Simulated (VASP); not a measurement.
# Band edges against the vacuum: SiC(110)

Aim: ionisation energy and electron affinity of SiC(110), from a slab and a bulk run lined up through core potentials.

Method: PBEsol; plane waves and PAW (Si, C), in VASP 6.6.1.

## (1) The structure

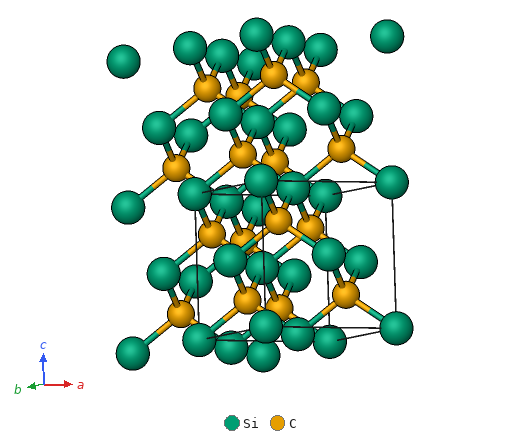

Start, viewed from a free direction; silicon teal, carbon orange. 1×2×2 cells are drawn. This picture shows the conventional cell, with its axes. Bonds to atoms that aren't drawn are left out. Some periodic images of atoms are drawn too.

Structure file:

```cif
data_structure
_symmetry_space_group_name_H-M 'F-43m'
_symmetry_Int_Tables_number 216
_cell_length_a 4.3600
_cell_length_b 4.3600
_cell_length_c 4.3600
_cell_angle_alpha 90.000
_cell_angle_beta 90.000
_cell_angle_gamma 90.000
_cell_volume 82.88
loop_
_atom_site_label
_atom_site_type_symbol
_atom_site_symmetry_multiplicity
_atom_site_Wyckoff_symbol
_atom_site_fract_x
_atom_site_fract_y
_atom_site_fract_z
_atom_site_occupancy
Si1 Si 4 a 0.00000 0.00000 0.00000 1
C1 C 4 d 0.25000 0.25000 0.75000 1
```

## (2) Relaxing the bulk crystal

First cell and atoms are relaxed at a raised cutoff, so that later runs start from this functional's own cell.

The input, INCAR:

```
SYSTEM = SiC
PREC = Accurate
ENCUT = 520
EDIFF = 1E-06
NELM = 120
ISMEAR = 0
SIGMA = 0.03
LREAL = .FALSE.
ALGO = Normal
GGA = PS
NBANDS = 10
LORBIT = 11
LWAVE = .FALSE.
LCHARG = .FALSE.
KPAR = 4
LASPH = .TRUE.
IBRION = 2
NSW = 40
ISIF = 3
EDIFFG = -0.02
POTIM = 0.4
```

The input, POSCAR:

```
SiC
1.0
    0.0000000000      2.1800000000      2.1800000000
    2.1800000000      0.0000000000      2.1800000000
    2.1800000000      2.1800000000      0.0000000000
Si C
1 1
Direct
    0.0000000000      0.0000000000      0.0000000000
    0.2500000000      0.2500000000      0.2500000000
```

The input, KPOINTS:

```
Automatic mesh
0
Gamma
7 7 7
0 0 0
```

PAW data sets: Si and C (PBE family, release 64).

The run is started by

```console
mpirun -np 4 vasp_std
```

The program printed:

```text
[banner, memory and clock lines left out]
running    4 mpi-ranks, on    1 nodes
 distrk:  each k-point on    1 cores,    4 groups
 distr:  one band on    1 cores,    1 groups

 POSCAR found type information on POSCAR SiC
 POSCAR found :  2 types and       2 ions
|                                                                             |
|               ----> ADVICE to this user running VASP <----                  |
|                                                                             |
|     You enforced a specific xc type in the INCAR file but a different       |
|     [... a line on the potential file left out ...]
|     I HOPE YOU KNOW WHAT YOU ARE DOING!                                     |
|                                                                             |

 LDA part: xc-table for (Slater+PW92), standard interpolation
 POSCAR, INCAR and KPOINTS ok, starting setup
 FFT: planning ... GRIDC
 FFT: planning ... GRID_SOFT
 FFT: planning ... GRID
 WAVECAR not read
 entering main loop
       N       E                     dE             d eps       ncg     rms          rms(c)
DAV:   1     0.259289036616E+01    0.25929E+01   -0.41079E+03   416   0.674E+02
DAV:   2    -0.171276120478E+02   -0.19721E+02   -0.18953E+02   554   0.111E+02
DAV:   3    -0.177053066999E+02   -0.57769E+00   -0.57612E+00   464   0.166E+01
DAV:   4    -0.177077543603E+02   -0.24477E-02   -0.24475E-02   474   0.137E+00
DAV:   5    -0.177077648167E+02   -0.10456E-04   -0.10456E-04   470   0.832E-02    0.873E+00
DAV:   6    -0.159918215133E+02    0.17159E+01   -0.62594E+00   416   0.120E+01    0.391E+00
DAV:   7    -0.159259231344E+02    0.65898E-01   -0.36407E-01   458   0.369E+00    0.176E+00
DAV:   8    -0.159115169575E+02    0.14406E-01   -0.21426E-02   414   0.100E+00    0.158E-01
DAV:   9    -0.159113406380E+02    0.17632E-03   -0.15552E-03   474   0.222E-01    0.110E-01
DAV:  10    -0.159113856191E+02   -0.44981E-04   -0.11264E-04   436   0.727E-02    0.227E-02
DAV:  11    -0.159113857247E+02   -0.10567E-06   -0.12277E-05   446   0.204E-02    0.484E-03
DAV:  12    -0.159113859528E+02   -0.22804E-06   -0.57658E-07   210   0.514E-03
   1 F= -.15911386E+02 E0= -.15911386E+02  d E =-.159114E+02
 curvature:   0.00 expect dE= 0.000E+00 dE for cont linesearch  0.000E+00
 trial: gam= 0.00000 g(F)=  0.176E-47 g(S)=  0.125E-04 ort = 0.000E+00 (trialstep = 0.100E+01)
 search vector abs. value=  0.125E-04
 reached required accuracy - stopping structural energy minimisation
```

Wall time 1.6 s (4 MPI ranks of AMD EPYC 9R45, shared host); peak memory 0.41 GiB.

Lines that name or quote the potential files are left out of all logs, and their timing lines are given in words.

Parts of OUTCAR (step 2):

```text
ion  position               nearest neighbor table
   1  0.000  0.000  0.000-   2 1.89   2 1.89   2 1.89   2 1.89
   2  0.250  0.250  0.250-   1 1.89   1 1.89   1 1.89   1 1.89

  LATTYP: Found a face centered cubic cell.
 ALAT       =     4.3600000000

 Subroutine GETGRP returns: Found 24 space group operations
 (whereof 24 operations were pure point group operations)

The static configuration has the point symmetry T_d .

 Found     20 irreducible k-points:

   k-points           NKPTS =     20   k-points in BZ     NKDIM =     20   number of bands    NBANDS=     10

   dimension x,y,z NGX =    24 NGY =   24 NGZ =   24
   dimension x,y,z NGXF=    48 NGYF=   48 NGZF=   48

   ENCUT  =  520.0 eV  38.22 Ry    6.18 a.u.   5.73  5.73  5.73*2*pi/ulx,y,z

   NELECT =       8.0000    total number of electrons

 k-points in reciprocal lattice and weights: Automatic mesh
   0.00000000  0.00000000  0.00000000       0.003
   0.14285714  0.00000000  0.00000000       0.023
   0.28571429  0.00000000  0.00000000       0.023
   0.42857143  0.00000000  0.00000000       0.023
   0.14285714  0.14285714  0.00000000       0.017
   0.28571429  0.14285714  0.00000000       0.070
   0.42857143  0.14285714  0.00000000       0.070
  -0.42857143  0.14285714  0.00000000       0.070
  -0.28571429  0.14285714  0.00000000       0.070
[...]
-0.42857143  0.42857143  0.14285714       0.070
  -0.28571429  0.42857143  0.14285714       0.070

 average (electrostatic) potential at core
       1 -80.1342       2 -44.9680

 E-fermi :   8.2319

 k-point     1 :       0.0000    0.0000    0.0000
  band No.  band energies     occupation
      1      -7.3707      2.00000
      2       8.0441      2.00000
      3       8.0441      2.00000
      4       8.0441      2.00000
      5      14.2146      0.00000
      6      15.2745      0.00000
      7      15.2745      0.00000
      8      15.2745      0.00000
      9      22.4898      0.00000
    ...

 k-point     2 :       0.1429    0.0000    0.0000
  band No.  band energies     occupation
      1      -6.9721      2.00000
      2       6.1806      2.00000
      3       7.7880      2.00000
      4       7.7880      2.00000
      5      14.3949      0.00000
      6      15.7033      0.00000
      7      15.7033      0.00000
      8      16.0198      0.00000
      9      21.0757      0.00000
    ...

 k-point     3 :       0.2857    0.0000    0.0000
  band No.  band energies     occupation
      1      -5.8179      2.00000
      2       2.9020      2.00000
      3       7.3243      2.00000
      4       7.3243      2.00000
      5      13.8137      0.00000
      6      15.7795      0.00000
      7      15.7795      0.00000
      8      17.6036      0.00000
      9      21.4593      0.00000
    ...

  Total       -0.0147162     -0.0147162     -0.0147162     -0.0000000     -0.0000000     -0.0000000
  in kB       -1.1379042     -1.1379042     -1.1379042     -0.0000000     -0.0000000     -0.0000000
  external PRESSURE =      -1.1379042 kB  Pullay stress =       0.0000000 kB

  energy-cutoff  :      520.00
  volume of cell :       20.72
      direct lattice vectors                 reciprocal lattice vectors
     0.000000000  2.180000000  2.180000000    -0.229357798  0.229357798  0.229357798
     2.180000000  0.000000000  2.180000000     0.229357798 -0.229357798  0.229357798
     2.180000000  2.180000000  0.000000000     0.229357798  0.229357798 -0.229357798

 POSITION                                       TOTAL-FORCE (eV/Angst)
 -----------------------------------------------------------------------------------
      0.00000      0.00000      0.00000         0.000000      0.000000      0.000000
      1.09000      1.09000      1.09000        -0.000000     -0.000000     -0.000000
 -----------------------------------------------------------------------------------
    total drift:                                0.000000      0.000000      0.000000

  FREE ENERGIE OF THE ION-ELECTRON SYSTEM (eV)
  ---------------------------------------------------
  free  energy   TOTEN  =       -15.9113859528 eV

  energy  without entropy=      -15.9113859528  energy(sigma->0) =      -15.91138595

 reached required accuracy - stopping structural energy minimisation

 total charge
# of ion       s       p       d       tot
------------------------------------------
    1        0.708   0.972   0.000   1.681
    2        0.832   1.699   0.000   2.531
--------------------------------------------------
tot          1.540   2.671   0.000   4.211

[... 3 further parts left out ...]
```

The PAW data sets were made with PBE, which is usual practice but a small mismatch for other functionals. The run keeps the 24 symmetry operations of its start, so it cannot find a distortion of lower symmetry.

Little changed from the start: no atom moved by 0.005 Å and no cell edge by 0.1 %.

This step gave:

```yaml
electronic_cycles: 12
electrons: 8
free_energy_toten: -15.91 eV
fermi_energy: 8.232 eV
```

The start already met the threshold, so nothing moved.

## (3) Band edges of the bulk

A static bulk run at the slab's cutoff gives the band edges and the core potentials that tie them to the slab.

The input, INCAR:

```
SYSTEM = SiC
PREC = Normal
ENCUT = 440
EDIFF = 1E-06
NELM = 120
ISMEAR = 0
SIGMA = 0.03
LREAL = .FALSE.
ALGO = Normal
GGA = PS
NBANDS = 10
LORBIT = 11
LWAVE = .FALSE.
LCHARG = .FALSE.
KPAR = 4
LASPH = .TRUE.
```

POSCAR is that of step 2.

The input, KPOINTS:

```
Automatic mesh
0
Gamma
17 17 17
0 0 0
```

The run is started by

```console
mpirun -np 4 vasp_std
```

The program printed:

```text
[banner, memory and clock lines left out]
running    4 mpi-ranks, on    1 nodes
 distrk:  each k-point on    1 cores,    4 groups
 distr:  one band on    1 cores,    1 groups

 POSCAR found type information on POSCAR SiC
 POSCAR found :  2 types and       2 ions
 [... a notice as in an earlier step ...]

 LDA part: xc-table for (Slater+PW92), standard interpolation
 POSCAR, INCAR and KPOINTS ok, starting setup
 FFT: planning ... GRIDC
 FFT: planning ... GRID_SOFT
 FFT: planning ... GRID
 WAVECAR not read
 entering main loop
       N       E                     dE             d eps       ncg     rms          rms(c)
DAV:   1     0.274652342087E+00    0.27465E+00   -0.36755E+03  3462   0.585E+02
DAV:   2    -0.172076613258E+02   -0.17482E+02   -0.16651E+02  4378   0.102E+02
DAV:   3    -0.177052531295E+02   -0.49759E+00   -0.49691E+00  3886   0.151E+01
DAV:   4    -0.177071067037E+02   -0.18536E-02   -0.18534E-02  3790   0.116E+00
DAV:   5    -0.177071152773E+02   -0.85735E-05   -0.85739E-05  3834   0.711E-02    0.872E+00
DAV:   6    -0.159983348278E+02    0.17088E+01   -0.62316E+00  3446   0.119E+01    0.392E+00
DAV:   7    -0.159323405741E+02    0.65994E-01   -0.36205E-01  3922   0.366E+00    0.177E+00
DAV:   8    -0.159180442720E+02    0.14296E-01   -0.21150E-02  3472   0.986E-01    0.159E-01
DAV:   9    -0.159178711380E+02    0.17313E-03   -0.15369E-03  4110   0.220E-01    0.110E-01
DAV:  10    -0.159179148332E+02   -0.43695E-04   -0.10671E-04  3576   0.706E-02    0.228E-02
DAV:  11    -0.159179150841E+02   -0.25088E-06   -0.10975E-05  3766   0.196E-02    0.479E-03
DAV:  12    -0.159179153099E+02   -0.22585E-06   -0.50741E-07  1752   0.483E-03
   1 F= -.15917915E+02 E0= -.15917915E+02  d E =-.426566E-21
```

The job ended after 2.6 s (4 MPI ranks; peak memory 0.4 GiB).

Parts of OUTCAR (step 3):

```text
The static configuration has the point symmetry T_d .

 Found    165 irreducible k-points:

   k-points           NKPTS =    165   k-points in BZ     NKDIM =    165   number of bands    NBANDS=     10

   dimension x,y,z NGX =    16 NGY =   16 NGZ =   16
   dimension x,y,z NGXF=    32 NGYF=   32 NGZF=   32

   ENCUT  =  440.0 eV  32.34 Ry    5.69 a.u.   5.27  5.27  5.27*2*pi/ulx,y,z

   NELECT =       8.0000    total number of electrons

 E-fermi :   8.2268

 k-point     1 :       0.0000    0.0000    0.0000
  band No.  band energies     occupation
      1      -7.3728      2.00000
      2       8.0424      2.00000
      3       8.0426      2.00000
      4       8.0426      2.00000
      5      14.2107      0.00000
      6      15.2744      0.00000
      7      15.2744      0.00000
      8      15.2744      0.00000
      9      22.4905      0.00000
    ...

 k-point     2 :       0.0588    0.0000    0.0000
  band No.  band energies     occupation
      1      -7.3049      2.00000
      2       7.6588      2.00000
      3       7.9926      2.00000
      4       7.9928      2.00000
      5      14.3691      0.00000
      6      15.3253      0.00000
      7      15.3664      0.00000
      8      15.3664      0.00000
      9      22.0332      0.00000
    ...

  Total       -0.0571202     -0.0571202     -0.0571202     -0.0000000      0.0000000     -0.0000000
  in kB       -4.4167318     -4.4167318     -4.4167318     -0.0000000      0.0000000     -0.0000000
  external PRESSURE =      -4.4167318 kB  Pullay stress =       0.0000000 kB

  energy-cutoff  :      440.00
  volume of cell :       20.72
      direct lattice vectors                 reciprocal lattice vectors
     0.000000000  2.180000000  2.180000000    -0.229357798  0.229357798  0.229357798
     2.180000000  0.000000000  2.180000000     0.229357798 -0.229357798  0.229357798
     2.180000000  2.180000000  0.000000000     0.229357798  0.229357798 -0.229357798

 POSITION                                       TOTAL-FORCE (eV/Angst)
 -----------------------------------------------------------------------------------
      0.00000      0.00000      0.00000        -0.000000      0.000000      0.000000
      1.09000      1.09000      1.09000         0.000000     -0.000000     -0.000000
 -----------------------------------------------------------------------------------
    total drift:                                0.000001      0.000001      0.000001

  FREE ENERGIE OF THE ION-ELECTRON SYSTEM (eV)
  ---------------------------------------------------
  free  energy   TOTEN  =       -15.9179153099 eV

  energy  without entropy=      -15.9179153099  energy(sigma->0) =      -15.91791531

 total charge
# of ion       s       p       d       tot
------------------------------------------
    1        0.708   0.972   0.000   1.680
    2        0.835   1.699   0.000   2.534
--------------------------------------------------
tot          1.543   2.671   0.000   4.214

[... 3 parts as in an earlier step ...]

[... 6 further parts left out ...]
```

The gap is read on the k-mesh alone, so it is an upper bound where the band edges lie off the mesh.

This step gave:

```yaml
free_energy_toten: -15.92 eV
fermi_energy: 8.227 eV
metallic: no
gap_on_the_k_mesh: 1.274 eV
least_direct_gap_on_the_k_mesh: 4.465 eV
```

(Part 1 of 3 ends here.)

[Lines on the potential files, build, host, timing and source positions are cut from VASP's logs without a mark.]

[Logs are printed without paths, hosts, clocks, repeated set-up lines and the standing remarks that a program may print on its own settings, such as how far it seeks lower states.]

[Hosts, paths, dates, database ids (printed as entryN), source tags and the programs' standing remarks are cut or masked in the printed files.]

[Runs that stopped without an error message from VASP are left out.]

[In band tables of VASP the shares of atoms and orbitals are scaled to a sum of 1 inside the atoms' spheres.]
